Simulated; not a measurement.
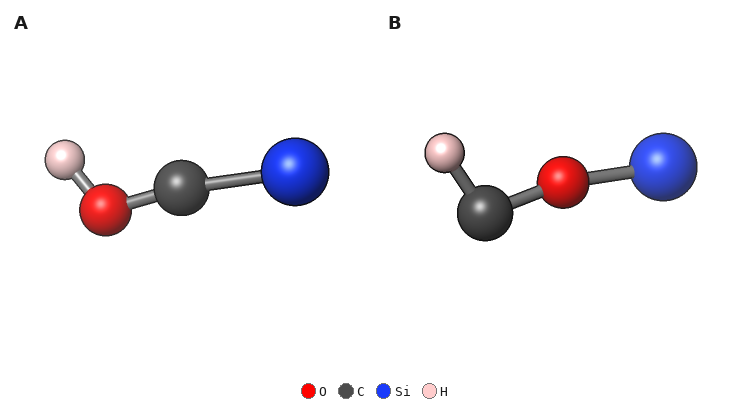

2 stationary structures of one formula. Charge +1, singlet. Geometries: PBE0-D4/def2-TZVP. Electronic energies: RHF-CCSD(T) (frozen core)/def2-TZVPP, without zero-point energy. No frequency run is at hand to confirm each as a minimum.

Question: Which structure is the most stable?

Answer: B is lowest; A lies 0.294 eV above it.

Give E(B) − E(A) in eV at these levels too: r2SCAN-D4/def2-TZVPP; PBE0-D4/def2-TZVPP; B3LYP-D4/def2-TZVPP; ωB97M-V/def2-TZVPP; PBE0-D4/def2-TZVP; PBE-D4/def2-TZVPP; RHF-CCSD(T) (frozen core)/def2-TZVPP.

```json
{"level": "r2SCAN-D4/def2-TZVPP", "E(B) − E(A) (eV)": "−0.353"}
{"level": "PBE0-D4/def2-TZVPP", "E(B) − E(A) (eV)": "−0.256"}
{"level": "B3LYP-D4/def2-TZVPP", "E(B) − E(A) (eV)": "−0.419"}
{"level": "ωB97M-V/def2-TZVPP", "E(B) − E(A) (eV)": "−0.363"}
{"level": "PBE0-D4/def2-TZVP", "E(B) − E(A) (eV)": "−0.282"}
{"level": "PBE-D4/def2-TZVPP", "E(B) − E(A) (eV)": "−0.260"}
{"level": "RHF-CCSD(T) (frozen core)/def2-TZVPP", "E(B) − E(A) (eV)": "−0.294"}
```

Time and hardware: 14 timed runs behind this (inputs of 4 atoms) took 0.85 to 9 s of wall time each (median 2.9 s), on 2 threads of Arm Neoverse V2. The hosts were shared, so the times are rough. The program was a development build.
